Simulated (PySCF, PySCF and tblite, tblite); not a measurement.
# C9H18: conformers and averaged spectra

Aim: find the conformers of C9H18 (`CC(C)C1CCCCC1`), weigh them, and average their properties.

Computed with tblite 0.8.0 (tight binding) and PySCF 2.14.0 (DFT, with response routines of our own); each step states its level. Atoms count from 0 throughout.

## 1. The starting structure

27 atoms, charge 0, multiplicity 1; geometry from: MMFF94s geometry.

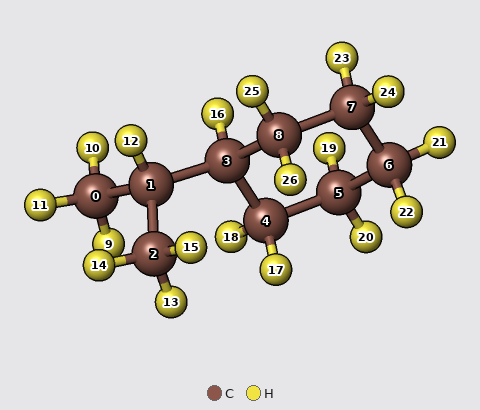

The starting geometry (carbon brown, hydrogen yellow), atoms numbered.

## 2. GFN2-xTB relaxation, conformer 1

What the job is given:

```
{"job": {"xc": "GFN2-xTB", "basis": "xTB", "kind": "relax"}, "charge": 0, "multiplicity": 1}
C     -2.454800    -1.102600    -0.820700
C     -1.736900     0.175700    -0.382700
C     -2.214200     0.575600     1.021900
C     -0.191200     0.020200    -0.496400
C      0.407700    -1.030600     0.482000
C      1.914600    -1.168300     0.281900
C      2.633400     0.176300     0.418400
C      2.049200     1.224400    -0.512900
C      0.539500     1.359100    -0.320800
H     -2.306000    -1.930400    -0.120100
H     -2.132500    -1.416300    -1.815600
H     -3.546700    -0.924400    -0.873200
H     -2.035500     0.968300    -1.059100
H     -2.005600    -0.190500     1.764800
H     -3.311600     0.742000     1.010900
H     -1.771400     1.518400     1.360800
H      0.017700    -0.329600    -1.508200
H      0.210300    -0.749800     1.514700
H     -0.053300    -2.006100     0.322000
H      2.129800    -1.588900    -0.700500
H      2.315900    -1.867400     1.025400
H      3.699500     0.049700     0.212300
H      2.557200     0.532900     1.470600
H      2.245800     0.931700    -1.557400
H      2.530900     2.190700    -0.340400
H      0.137000     2.085500    -1.041800
H      0.351200     1.781000     0.676300
```

On the command line:

```
$ OMP_NUM_THREADS=1 python ens_run.py task.json out
```

The driver reads the study from task.json and runs its stages one after another.

Output:

```text
step      E/eV     max force
  0    -774.93144    0.790
  1    -774.96981    0.183
  2    -774.97537    0.170
  3    -774.98181    0.142
  4    -774.98622    0.141
  5    -774.98969    0.105
  6    -774.99183    0.093
  7    -774.99361    0.088
  8    -774.99507    0.095
  9    -774.99648    0.091
 10    -774.99800    0.080
 11    -774.99960    0.079
 12    -775.00097    0.077
 13    -775.00194    0.073
 14    -775.00263    0.058
 15    -775.00328    0.064
 16    -775.00388    0.061
 17    -775.00435    0.046
 18    -775.00470    0.035
 19    -775.00470    0.035
 20    -775.00486    0.029
 21    -775.00526    0.026
 22    -775.00534    0.024
 23    -775.00559    0.020
 24    -775.00571    0.021
 25    -775.00583    0.023
 26    -775.00593    0.021
 27    -775.00604    0.020
 28    -775.00612    0.019
 29    -775.00618    0.016
 30    -775.00625    0.016
 31    -775.00632    0.021
 32    -775.00640    0.020
 33    -775.00648    0.019
 34    -775.00655    0.017
 35    -775.00662    0.019
 36    -775.00672    0.020
 37    -775.00682    0.022
 38    -775.00691    0.017
 39    -775.00699    0.016
 40    -775.00706    0.015
 41    -775.00711    0.016
 42    -775.00716    0.015
 43    -775.00720    0.015
 44    -775.00725    0.015
 45    -775.00731    0.016
 46    -775.00738    0.022
 47    -775.00746    0.021
 48    -775.00753    0.017
 49    -775.00759    0.013
 50    -775.00763    0.013
 51    -775.00768    0.014
 52    -775.00775    0.019
 53    -775.00784    0.025
 54    -775.00794    0.022
 55    -775.00803    0.016
 56    -775.00811    0.017
 57    -775.00817    0.016
 58    -775.00823    0.015
 59    -775.00827    0.012
 60    -775.00830    0.012
 61    -775.00833    0.011
 62    -775.00835    0.009
 63    -775.00837    0.007
 64    -775.00838    0.008
 65    -775.00840    0.011
 66    -775.00842    0.011
 67    -775.00845    0.011
 68    -775.00848    0.012
 69    -775.00852    0.013
 70    -775.00856    0.015
 71    -775.00860    0.013
 72    -775.00863    0.011
 73    -775.00866    0.013
 74    -775.00868    0.012
 75    -775.00871    0.011
 76    -775.00873    0.013
 77    -775.00877    0.014
 78    -775.00882    0.015
 79    -775.00888    0.017
 80    -775.00894    0.018
 81    -775.00899    0.016
 82    -775.00903    0.015
 83    -775.00907    0.013
 84    -775.00910    0.012
 85    -775.00913    0.009
 86    -775.00915    0.009
 87    -775.00917    0.012
 88    -775.00921    0.013
 89    -775.00925    0.015
 90    -775.00930    0.016
 91    -775.00935    0.013
 92    -775.00941    0.016
 93    -775.00947    0.016
 94    -775.00952    0.013
 95    -775.00955    0.010
 96    -775.00957    0.008
 97    -775.00959    0.008
 98    -775.00960    0.010
 99    -775.00961    0.008
100    -775.00962    0.005
101    -775.00963    0.005
102    -775.00964    0.006
103    -775.00965    0.007
104    -775.00966    0.009
105    -775.00968    0.010
106    -775.00969    0.007
107    -775.00970    0.007
108    -775.00971    0.005
109    -775.00972    0.005
110    -775.00973    0.005
111    -775.00973    0.005
112    -775.00974    0.004
```

Gain 0.078 eV; displacement 0.11 Å root mean square.

## 3. GFN2-xTB relaxation, conformer 2

What the job is given:

```
{"job": {"xc": "GFN2-xTB", "basis": "xTB", "kind": "relax"}, "charge": 0, "multiplicity": 1}
C     -2.371800     1.366100    -0.308000
C     -1.718700     0.024700    -0.015700
C     -2.398800    -1.065000    -0.840600
C     -0.174100     0.063200    -0.254400
C      0.481300    -1.312000     0.054700
C      1.995700    -1.282900    -0.116300
C      2.638900    -0.190300     0.733100
C      2.034700     1.170700     0.431400
C      0.515400     1.153300     0.593400
H     -3.474300     1.294000    -0.215400
H     -2.148400     1.707100    -1.323000
H     -2.065200     2.137800     0.400900
H     -1.903700    -0.209900     1.061500
H     -2.171400    -0.948300    -1.910800
H     -3.499500    -0.999000    -0.726500
H     -2.112000    -2.064600    -0.517900
H      0.002000     0.291200    -1.302900
H      0.232100    -1.632200     1.068200
H      0.090400    -2.073400    -0.624200
H      2.256800    -1.115900    -1.162700
H      2.413900    -2.250700     0.168300
H      3.717200    -0.162600     0.555300
H      2.504700    -0.418800     1.812200
H      2.274500     1.448600    -0.601200
H      2.466000     1.928500     1.091000
H      0.129300     2.143800     0.308300
H      0.265100     1.022800     1.653300
```

Output:

```text
step      E/eV     max force
  0    -774.91838    0.786
  1    -774.95740    0.183
  2    -774.96292    0.145
  3    -774.96998    0.139
  4    -774.97355    0.126
  5    -774.97740    0.124
  6    -774.98064    0.142
  7    -774.98335    0.105
  8    -774.98503    0.096
  9    -774.98640    0.090
 10    -774.98777    0.081
 11    -774.98907    0.065
 12    -774.99000    0.055
 13    -774.99057    0.042
 14    -774.99098    0.048
 15    -774.99135    0.041
 16    -774.99170    0.038
 17    -774.99170    0.038
 18    -774.99188    0.030
 19    -774.99220    0.023
 20    -774.99231    0.024
 21    -774.99262    0.030
 22    -774.99284    0.033
 23    -774.99310    0.038
 24    -774.99331    0.033
 25    -774.99348    0.024
 26    -774.99360    0.022
 27    -774.99370    0.021
 28    -774.99381    0.024
 29    -774.99390    0.025
 30    -774.99398    0.018
 31    -774.99405    0.015
 32    -774.99412    0.017
 33    -774.99419    0.023
 34    -774.99428    0.023
 35    -774.99435    0.020
 36    -774.99440    0.010
 37    -774.99442    0.010
 38    -774.99443    0.010
 39    -774.99444    0.009
 40    -774.99446    0.007
 41    -774.99447    0.009
 42    -774.99449    0.012
 43    -774.99451    0.014
 44    -774.99454    0.013
 45    -774.99458    0.014
 46    -774.99463    0.016
 47    -774.99469    0.019
 48    -774.99477    0.020
 49    -774.99485    0.019
 50    -774.99490    0.013
 51    -774.99493    0.012
 52    -774.99495    0.010
 53    -774.99497    0.009
 54    -774.99499    0.009
 55    -774.99501    0.008
 56    -774.99502    0.006
 57    -774.99503    0.006
 58    -774.99504    0.005
 59    -774.99504    0.006
 60    -774.99505    0.006
 61    -774.99506    0.007
 62    -774.99507    0.006
 63    -774.99508    0.004
 64    -774.99508    0.003
```

Relaxing gained 0.077 eV and moved the atoms by 0.05 Å on average (rms).

## 4. GFN2-xTB relaxation, conformer 3

What the job is given:

```
{"job": {"xc": "GFN2-xTB", "basis": "xTB", "kind": "relax"}, "charge": 0, "multiplicity": 1}
C     -2.246200     0.858200     1.006600
C     -1.294800    -0.230100     0.524500
C     -2.108900    -1.449200     0.086700
C     -0.335800     0.280500    -0.600100
C      0.635800    -0.811000    -1.100000
C      1.700600    -1.179400    -0.082300
C      2.485500     0.051600     0.382100
C      1.572600     1.175600     0.866000
C      0.504800     1.501100    -0.179400
H     -2.813900     1.289800     0.171400
H     -1.727500     1.666300     1.519600
H     -2.986000     0.456900     1.723600
H     -0.708100    -0.547400     1.415100
H     -1.483800    -2.325600    -0.081200
H     -2.663500    -1.223500    -0.841900
H     -2.855600    -1.722200     0.859400
H     -0.963600     0.578800    -1.436600
H      0.100600    -1.713500    -1.428700
H      1.136800    -0.425500    -2.002300
H      2.405100    -1.902100    -0.513600
H      1.240000    -1.665600     0.787100
H      3.100800     0.419800    -0.441800
H      3.179100    -0.225400     1.203500
H      2.158300     2.058200     1.069600
H      1.093100     0.889100     1.810400
H      0.989700     1.900600    -1.068600
H     -0.134900     2.320400     0.184200
```

Output:

```text
step      E/eV     max force
  0    -774.85591    0.820
  1    -774.90020    0.275
  2    -774.90747    0.159
  3    -774.91599    0.147
  4    -774.92002    0.166
  5    -774.92519    0.159
  6    -774.92763    0.091
  7    -774.92906    0.068
  8    -774.93005    0.070
  9    -774.93122    0.073
 10    -774.93236    0.070
 11    -774.93344    0.072
 12    -774.93437    0.064
 13    -774.93518    0.076
 14    -774.93585    0.063
 15    -774.93638    0.049
 16    -774.93683    0.046
 17    -774.93721    0.037
 18    -774.93721    0.037
 19    -774.93738    0.033
 20    -774.93764    0.026
 21    -774.93772    0.028
 22    -774.93793    0.029
 23    -774.93804    0.027
 24    -774.93816    0.022
 25    -774.93827    0.021
 26    -774.93839    0.018
 27    -774.93847    0.016
 28    -774.93854    0.016
 29    -774.93861    0.019
 30    -774.93869    0.015
 31    -774.93874    0.012
 32    -774.93878    0.010
 33    -774.93880    0.010
 34    -774.93883    0.009
 35    -774.93886    0.011
 36    -774.93888    0.007
 37    -774.93889    0.006
 38    -774.93890    0.006
 39    -774.93891    0.006
 40    -774.93891    0.004
 41    -774.93892    0.004
 42    -774.93892    0.005
 43    -774.93893    0.005
 44    -774.93893    0.004
 45    -774.93893    0.003
```

Gain 0.083 eV; displacement 0.04 Å root mean square.

## 5. Shieldings, conformer 1: PBE0/pcSseg-1 in chloroform

What the job is given:

```
{"job": {"xc": "PBE0", "basis": "pcSseg-1", "solvent": "chloroform", "kind": "nmr", "pop": true}, "charge": 0, "multiplicity": 1}
C     -2.441823    -1.060893    -0.893046
C     -1.720105     0.177278    -0.360851
C     -2.215246     0.493940     1.048983
C     -0.189559     0.016116    -0.457220
C      0.398836    -0.962213     0.560882
C      1.894272    -1.147983     0.316882
C      2.623270     0.187979     0.416777
C      2.032603     1.187397    -0.572341
C      0.535441     1.358899    -0.330576
H     -2.238975    -1.927383    -0.268407
H     -2.124624    -1.286584    -1.908794
H     -3.516959    -0.895409    -0.900497
H     -1.989446     1.021267    -1.008442
H     -2.065071    -0.354230     1.711917
H     -3.280060     0.716676     1.024313
H     -1.700621     1.357038     1.462528
H      0.023938    -0.376591    -1.459429
H      0.251860    -0.575295     1.570547
H     -0.102952    -1.928780     0.490334
H      2.050265    -1.571619    -0.678293
H      2.303607    -1.850649     1.046341
H      3.687960     0.048752     0.216581
H      2.522533     0.580464     1.431502
H      2.196032     0.826813    -1.590869
H      2.536991     2.151445    -0.474712
H      0.125791     2.070814    -1.051381
H      0.382147     1.769175     0.669432
```

Output:

```text
coarse grid: 20936 points
cycle   1  E = -353.2006893549  dE =  8.795e-01  |g| = 5.079e-01  |ddm| = 4.415e+00
cycle   2  E = -353.1824594845  dE =  1.823e-02  |g| = 5.890e-01  |ddm| = 1.028e+00
cycle   3  E = -353.2734936286  dE = -9.103e-02  |g| = 4.490e-02  |ddm| = 5.768e-01
cycle   4  E = -353.2738435800  dE = -3.500e-04  |g| = 2.013e-02  |ddm| = 6.105e-02
cycle   5  E = -353.2739330249  dE = -8.944e-05  |g| = 5.980e-03  |ddm| = 2.174e-02
cycle   6  E = -353.2739416805  dE = -8.656e-06  |g| = 5.351e-04  |ddm| = 5.380e-03
final grid: 197568 points
cycle   7  E = -353.3326878453  dE = -9.275e-05  |g| = 1.127e-02  |ddm| = 4.942e-02
cycle   8  E = -353.3326751074  dE =  1.274e-05  |g| = 1.337e-02  |ddm| = 2.259e-02
cycle   9  E = -353.3327213851  dE = -4.628e-05  |g| = 7.190e-04  |ddm| = 1.241e-02
cycle  10  E = -353.3327214852  dE = -1.001e-07  |g| = 2.811e-04  |ddm| = 9.998e-04
cycle  11  E = -353.3327215034  dE = -1.822e-08  |g| = 6.689e-05  |ddm| = 2.748e-04
cycle  12  E = -353.3327215045  dE = -1.058e-09  |g| = 8.957e-06  |ddm| = 7.073e-05
cycle  13  E = -353.3327215045  dE = -1.967e-11  |g| = 2.834e-06  |ddm| = 9.158e-06
converged SCF energy = -353.3327215045

GIAO shielding tensors (ppm)
atom      isotropic    diamagn.    paramagn.     s11        s22        s33       span
  0 C      163.673     247.254     -83.581    140.233    161.097    189.689     49.456
  1 C      149.610     244.833     -95.223    135.960    148.991    163.879     27.919
  2 C      169.614     248.621     -79.007    160.530    161.423    186.890     26.360
  3 C      139.085     249.797    -110.712    122.423    135.841    158.991     36.569
  4 C      158.361     248.737     -90.376    154.491    156.860    163.732      9.241
  5 C      156.180     246.932     -90.752    152.216    157.756    158.568      6.352
  6 C      156.100     247.616     -91.516    152.357    156.542    159.402      7.044
  7 C      155.682     247.206     -91.524    152.665    156.064    158.317      5.651
  8 C      150.358     247.647     -97.289    139.572    152.559    158.944     19.372
  9 H       30.628      31.135      -0.507     26.374     30.283     35.227      8.852
 10 H       30.797      30.760       0.037     26.113     28.606     37.671     11.558
 11 H       30.692      29.226       1.466     26.010     28.188     37.878     11.867
 12 H       30.297      33.494      -3.197     26.560     29.068     35.262      8.702
 13 H       31.136      31.621      -0.485     26.970     30.520     35.918      8.948
 14 H       30.910      29.819       1.090     26.350     28.170     38.210     11.860
 15 H       30.657      31.771      -1.114     25.046     30.403     36.522     11.476
 16 H       30.703      36.062      -5.359     26.345     31.869     33.894      7.549
 17 H       30.870      33.623      -2.753     26.118     31.537     34.954      8.836
 18 H       30.069      33.329      -3.261     23.849     30.952     35.404     11.555
 19 H       30.511      31.320      -0.809     26.598     28.635     36.300      9.703
 20 H       29.861      29.680       0.181     24.584     27.916     37.082     12.498
 21 H       29.982      28.365       1.617     25.046     27.536     37.364     12.318
 22 H       30.556      30.322       0.233     27.381     27.973     36.313      8.932
 23 H       30.376      31.076      -0.700     26.659     28.355     36.113      9.453
 24 H       29.868      29.251       0.617     24.720     27.677     37.206     12.486
 25 H       30.258      32.615      -2.357     24.942     29.850     35.983     11.041
 26 H       30.412      32.997      -2.585     25.981     31.021     34.235      8.254
```

Run time: 70 s. Hardware: 1 thread of Arm Neoverse V1, shared host; peak memory 1.2 GiB.

Key values: HOMO -7.97 eV, LUMO 1.60 eV; dipole 0.06 D.

## 6. Shieldings, conformer 2: PBE0/pcSseg-1 in chloroform

What the job is given:

```
{"job": {"xc": "PBE0", "basis": "pcSseg-1", "solvent": "chloroform", "kind": "nmr", "pop": false}, "charge": 0, "multiplicity": 1}
C     -2.352327     1.368441    -0.319331
C     -1.703055     0.020165    -0.000202
C     -2.379523    -1.056438    -0.851419
C     -0.177636     0.053022    -0.227116
C      0.470551    -1.299198     0.090354
C      1.980723    -1.266688    -0.128612
C      2.629401    -0.189383     0.730946
C      2.007843     1.163184     0.407779
C      0.497482     1.132834     0.626002
H     -3.435256     1.284152    -0.257302
H     -2.093087     1.684879    -1.327606
H     -2.041594     2.140335     0.378532
H     -1.887220    -0.209520     1.055899
H     -2.122846    -0.926772    -1.900827
H     -3.460684    -0.982789    -0.754462
H     -2.088143    -2.056027    -0.542588
H      0.004661     0.283512    -1.283611
H      0.261625    -1.558860     1.131235
H      0.046580    -2.078492    -0.543044
H      2.188156    -1.060761    -1.181606
H      2.406086    -2.244236     0.110235
H      3.706517    -0.161579     0.551742
H      2.470919    -0.420763     1.786841
H      2.216972     1.415927    -0.634634
H      2.452080     1.940088     1.034386
H      0.093564     2.114940     0.379915
H      0.288317     0.936448     1.680656
```

Output:

```text
coarse grid: 20936 points
cycle   1  E = -353.1998730289  dE =  8.781e-01  |g| = 5.062e-01  |ddm| = 4.418e+00
cycle   2  E = -353.1843236306  dE =  1.555e-02  |g| = 5.781e-01  |ddm| = 1.018e+00
cycle   3  E = -353.2722809032  dE = -8.796e-02  |g| = 4.249e-02  |ddm| = 5.652e-01
cycle   4  E = -353.2725853924  dE = -3.045e-04  |g| = 2.024e-02  |ddm| = 5.846e-02
cycle   5  E = -353.2726765831  dE = -9.119e-05  |g| = 5.721e-03  |ddm| = 2.154e-02
cycle   6  E = -353.2726845274  dE = -7.944e-06  |g| = 5.508e-04  |ddm| = 5.119e-03
final grid: 197568 points
cycle   7  E = -353.3324065598  dE = -9.622e-05  |g| = 1.126e-02  |ddm| = 4.813e-02
cycle   8  E = -353.3323948907  dE =  1.167e-05  |g| = 1.317e-02  |ddm| = 2.273e-02
cycle   9  E = -353.3324400699  dE = -4.518e-05  |g| = 7.022e-04  |ddm| = 1.243e-02
cycle  10  E = -353.3324401652  dE = -9.531e-08  |g| = 2.749e-04  |ddm| = 9.700e-04
cycle  11  E = -353.3324401827  dE = -1.745e-08  |g| = 6.390e-05  |ddm| = 2.618e-04
cycle  12  E = -353.3324401836  dE = -9.693e-10  |g| = 9.165e-06  |ddm| = 6.568e-05
converged SCF energy = -353.3324401836

GIAO shielding tensors (ppm)
atom      isotropic    diamagn.    paramagn.     s11        s22        s33       span
  0 C      163.991     247.876     -83.885    149.215    156.878    185.880     36.664
  1 C      149.605     244.724     -95.119    138.186    147.016    163.614     25.428
  2 C      163.987     247.876     -83.890    149.226    156.879    185.854     36.628
  3 C      138.300     249.593    -111.293    118.426    140.772    155.701     37.275
  4 C      152.317     248.301     -95.984    140.759    156.019    160.171     19.412
  5 C      156.358     247.014     -90.657    152.598    157.804    158.671      6.073
  6 C      156.826     247.874     -91.048    152.388    156.484    161.605      9.217
  7 C      156.367     247.009     -90.642    152.595    157.784    158.722      6.127
  8 C      152.318     248.295     -95.977    140.720    156.034    160.198     19.478
  9 H       30.853      29.904       0.949     26.191     28.500     37.869     11.679
 10 H       31.174      31.229      -0.055     27.602     29.265     36.656      9.054
 11 H       30.187      31.259      -1.072     24.381     30.115     36.067     11.686
 12 H       30.698      33.514      -2.816     28.222     29.212     34.661      6.439
 13 H       31.174      31.231      -0.057     27.603     29.264     36.655      9.052
 14 H       30.853      29.906       0.947     26.191     28.499     37.868     11.677
 15 H       30.186      31.259      -1.072     24.379     30.116     36.064     11.685
 16 H       31.185      35.689      -4.503     28.238     31.489     33.828      5.590
 17 H       31.013      33.291      -2.277     26.801     30.678     35.560      8.758
 18 H       29.673      33.421      -3.748     23.115     31.122     34.780     11.664
 19 H       30.504      31.203      -0.699     26.665     28.677     36.170      9.505
 20 H       29.892      29.445       0.447     24.557     27.980     37.138     12.581
 21 H       30.010      28.424       1.586     25.114     27.535     37.382     12.268
 22 H       30.589      30.387       0.202     27.320     27.987     36.460      9.140
 23 H       30.503      31.199      -0.696     26.658     28.676     36.173      9.516
 24 H       29.893      29.441       0.451     24.559     27.981     37.138     12.579
 25 H       29.672      33.417      -3.745     23.116     31.122     34.777     11.661
 26 H       31.011      33.288      -2.276     26.795     30.679     35.560      8.765
```

Run time: 57 s. Hardware: 1 thread of Arm Neoverse V1, shared host; peak memory 1.2 GiB.

In short: HOMO -7.95 eV, LUMO 1.66 eV; dipole 0.05 D.

(Part 1 of 3 ends here.)
